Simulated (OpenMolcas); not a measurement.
# BeH2 (SMILES [H][Be][H]), step by step

Aim: a series of 9 runs (HF/6-31G*, CASSCF(4,6)/6-31G*, CASPT2(4,6)/6-31G*, CASPT2[IPEA 0](4,6)/6-31G*, SC-NEVPT2(4,6)/6-31G*, PC-NEVPT2(4,6)/6-31G*, MC-PDFT[tPBE](4,6)/6-31G*, MRCI(4,6)/6-31G*, and more) of BeH2. 

The results are computed with OpenMolcas 26.06.

## Step 1: The system as given

BeH2 has 3 atoms, charge 0, and is taken as a singlet. SMILES: `[H][Be][H]`. The Be1–H3 distance was set to 3.199 Å, away from the relaxed value. At this shape a bond of the SMILES string is far longer than usual.

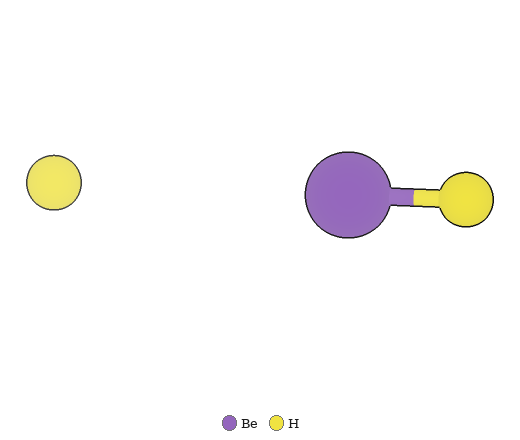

The structure, seen from a chosen angle (beryllium purple, hydrogen yellow).

## Step 2: A single-point energy at HF/6-31G(d) (spherical functions) (run 1)

File step1.input:

```
* BeH2 Hartree-Fock
&GATEWAY
BasLib=$CurrDir
BasisSet
Be.6-31Gs....
Be1 -0.030645 -0.036075 1.918564 angstrom
End of Basis
BasisSet
H.6-31Gs....
H2 -0.047985 -0.058365 3.197714 angstrom
H3 0.019030 0.023250 -1.279100 angstrom
End of Basis
&SEWARD
&SCF
PrOrbitals=1 1
```

The basis set 6-31G* is read from a file made from the Basis Set Exchange's data (not shown).

Launch:

```
$ export MOLCAS_MEM=1860
$ pymolcas step1.input > step1.log
```

The log of the run:

```text
--- Start Module: gateway ---
[...]
--- Stop Module: gateway /rc=_RC_ALL_IS_WELL_ ---
--- Start Module: seward ---
[...]
      Basis functions           18
--- Stop Module: seward /rc=_RC_ALL_IS_WELL_ ---
--- Start Module: scf ---
[...]
       Convergence after  11 Iterations
[...]
::    Total SCF energy                                -15.5749876899
[...]
      Total spin, S                                     0.0000000000
[...]
      Total electronic charge=    6.000000
      Total            charge=   -0.000000
[...]
      Dipole Moment (debye):
      Origin of the operator (angstrom)=   -0.0277   -0.0327    1.7432
                   X= -5.9879E-02               Y= -6.9590E-02               Z=  3.6566E+00           Total=  3.6577E+00
      Quadrupole Moment (debye*angstrom):
[...]
--- Stop Module: scf /rc=_RC_ALL_IS_WELL_ ---
[...]
```

It took 1.6 s on 1 thread of Arm Neoverse V1, shared host; peak memory 0.37 GiB.

## Step 3: The energy at CASSCF(4,6)/6-31G(d) (spherical functions) (run 2)

File step2.inp:

```
>>> EXPORT MOLCAS_PRINT=2
&GATEWAY
BasLib = $CurrDir
BasisSet
Be.6-31Gs....
Be1 -0.030645 -0.036075 1.918564 angstrom
End of Basis
BasisSet
H.6-31Gs....
H2 -0.047985 -0.058365 3.197714 angstrom
H3 0.019030 0.023250 -1.279100 angstrom
End of Basis
&SEWARD
&RASSCF
FileOrb = $CurrDir/step1.ScfOrb
Spin = 1
Nactel = 4 0 0
Inactive = 1
Ras2 = 6
OrbListing = Nothing
OrbAppear = Compact
```

The basis set 6-31G* is read from a file made from the Basis Set Exchange's data (not shown).

Launch:

```
$ export MOLCAS_MEM=1860
$ pymolcas step2.inp > step2.log
```

The log of the run:

```text
--- Start Module: gateway ---
[...]
--- Stop Module: gateway /rc=_RC_ALL_IS_WELL_ ---
--- Start Module: seward ---
[...]
      Basis functions           18
--- Stop Module: seward /rc=_RC_ALL_IS_WELL_ ---
--- Start Module: rasscf ---
[...]
      Number of active orbitals                  6
[...]
      Spin quantum number                      0.0
[...]
      Active orbitals                            6
[...]
      Number of CSFs                           105
[...]
      Number of root(s) required                 1
[...]
      Convergence after 15 iterations
[...]
      printout of CI-coefficients larger than  0.05 for root  1
      energy=     -15.674058
      conf/sym  111111     Coeff  Weight
             1  220000  -0.85804 0.73623
             4  202000   0.49890 0.24890
            48  020002   0.06298 0.00397
      Natural orbitals and occupation numbers for root  1
      sym 1:   1.972528   1.493418   0.506408   0.006941   0.006941   0.013765
      ************************************************************************************************************************
      *                                                    Final results                                                     *
[...]
::    RASSCF root number  1 Total energy:    -15.67405759
[...]
      Total electronic charge=    6.000000
      Total            charge=   -0.000000
[...]
      Dipole Moment (debye):
      Origin of the operator (angstrom)=   -0.0277   -0.0327    1.7432
                   X= -1.1092E-02               Y= -1.2684E-02               Z=  6.5604E-01           Total=  6.5626E-01
      Quadrupole Moment (debye*angstrom):
[...]
--- Stop Module: rasscf /rc=_RC_ALL_IS_WELL_ ---
[...]
```

It took 2 s on 1 thread of Arm Neoverse V1, shared host; peak memory 0.37 GiB.

Runs 3 to 8 aren't shown in full; the table further down has their settings and results.

## Step 4: The energy at MRACPF(4,6)/6-31G(d) (spherical functions) (run 9)

File step9.inp:

```
&GATEWAY
BasLib=$CurrDir
BasisSet
Be.6-31Gs....
Be1 -0.030645 -0.036075 1.918564 angstrom
End of Basis
BasisSet
H.6-31Gs....
H2 -0.047985 -0.058365 3.197714 angstrom
H3 0.019030 0.023250 -1.279100 angstrom
End of Basis
&SEWARD
&RASSCF
FileOrb=$CurrDir/step2.RasOrb
Spin=1
Nactel=4 0 0
Inactive=1
Ras2=6
OrbListing=Nothing
OrbAppear=Compact
&MOTRA
LumOrb
Frozen=0
&GUGA
Electrons=6
Spin=1
Inactive=1
Active=6
CIAll=1
&MRCI
ACPF
```

The basis set 6-31G* is read from a file made from the Basis Set Exchange's data (not shown).

Launch:

```
$ export MOLCAS_MEM=1860
$ pymolcas step9.inp > step9.log
```

The log of the run:

```text
--- Start Module: gateway ---
[...]
--- Stop Module: gateway /rc=_RC_ALL_IS_WELL_ ---
[...]
      Basis functions           18
[...]
      Number of active orbitals                  6
[...]
      Spin quantum number                      0.0
[...]
      Active orbitals                            6
[...]
      Number of CSFs                           105
[...]
      Number of root(s) required                 1
[...]
      Convergence after  4 iterations
[...]
      printout of CI-coefficients larger than  0.05 for root  1
      energy=     -15.674058
      conf/sym  111111     Coeff  Weight
             1  220000  -0.85804 0.73623
             4  202000   0.49890 0.24890
            48  020002   0.06298 0.00397
      Natural orbitals and occupation numbers for root  1
      sym 1:   1.972528   1.493418   0.506408   0.006941   0.006941   0.013765
      ************************************************************************************************************************
      *                                                    Final results                                                     *
[...]
::    RASSCF root number  1 Total energy:    -15.67405759
[...]
      Dipole Moment (debye):
      Origin of the operator (angstrom)=   -0.0277   -0.0327    1.7432
                   X= -1.1092E-02               Y= -1.2684E-02               Z=  6.5604E-01           Total=  6.5626E-01
      Quadrupole Moment (debye*angstrom):
[...]
      *** WARNING: Default frozen orbitals is overwritten by user input.
      *** Default values:   1
[...]
--- Start Module: guga ---
[...]
--- Stop Module: guga /rc=_RC_ALL_IS_WELL_ ---
--- Start Module: mrci ---
[...]
       USE THE DEFAULT ACPF G-VALUE GFAC=  0.33333333333333331
[...]
    MR ACPF CALCULATION.
[...]
            REFERENCE CI ENERGY:   -15.67405759
[...]
        ACPF CORRELATION ENERGY:    -0.01137208
                    ACPF ENERGY:   -15.68542967
[...]
      Total electronic charge=    6.000000
      Total            charge=    0.000000
[...]
  ACPF State   1     Total energy:    -15.68542967
[...]
--- Stop Module: mrci /rc=_RC_ALL_IS_WELL_ ---
[...]
```

It took 2.4 s on 1 thread of Arm Neoverse V1, shared host; peak memory 0.37 GiB.

## Step 5: All runs side by side

```
run                                             level   active rule  inactive  energy (Eh)  dipole moment (D) of the reference  wall time
  1                   HF/6-31G* (spherical functions)             –         –   -15.574988                                3.66      1.6 s
  2          CASSCF(4,6)/6-31G* (spherical functions)  full valence         1   -15.674058                                0.66        2 s
  3          CASPT2(4,6)/6-31G* (spherical functions)  full valence         1   -15.682111                                0.66      1.9 s
  4  CASPT2[IPEA 0](4,6)/6-31G* (spherical functions)  full valence         1   -15.682377                                0.66      1.9 s
  5       SC-NEVPT2(4,6)/6-31G* (spherical functions)  full valence         1   -15.681435                                0.66      1.9 s
  6       PC-NEVPT2(4,6)/6-31G* (spherical functions)  full valence         1   -15.681479                                0.66      1.9 s
  7   MC-PDFT[tPBE](4,6)/6-31G* (spherical functions)  full valence         1   -15.722205                                0.66      2.1 s
  8            MRCI(4,6)/6-31G* (spherical functions)  full valence         1   -15.685364                                0.66      2.5 s
  9          MRACPF(4,6)/6-31G* (spherical functions)  full valence         1   -15.685430                                0.66      2.4 s
```

## Step 6: Results

| quantity | value |
| --- | --- |
| run 9, MRACPF(4,6)/6-31G*: total energy | -15.68543 Eh |
| run 9, MRACPF(4,6)/6-31G*: dipole moment (CASSCF density) | 0.66 D |

What this shows: Below the HF energy at the same shape and in the same basis (6-31G*): CASSCF(4,6) -99.1 mEh; CASPT2(4,6) -107.1 mEh; CASPT2[IPEA 0](4,6) -107.4 mEh; SC-NEVPT2(4,6) -106.4 mEh; PC-NEVPT2(4,6) -106.5 mEh; MRCI(4,6) -110.4 mEh. Active-space methods hold only the correlation inside their space unless a perturbation or CI step follows. In run 1 a closed-shell determinant meets a far-stretched bond, which it describes badly. All runs together took 18 s, the longest 2.5 s.
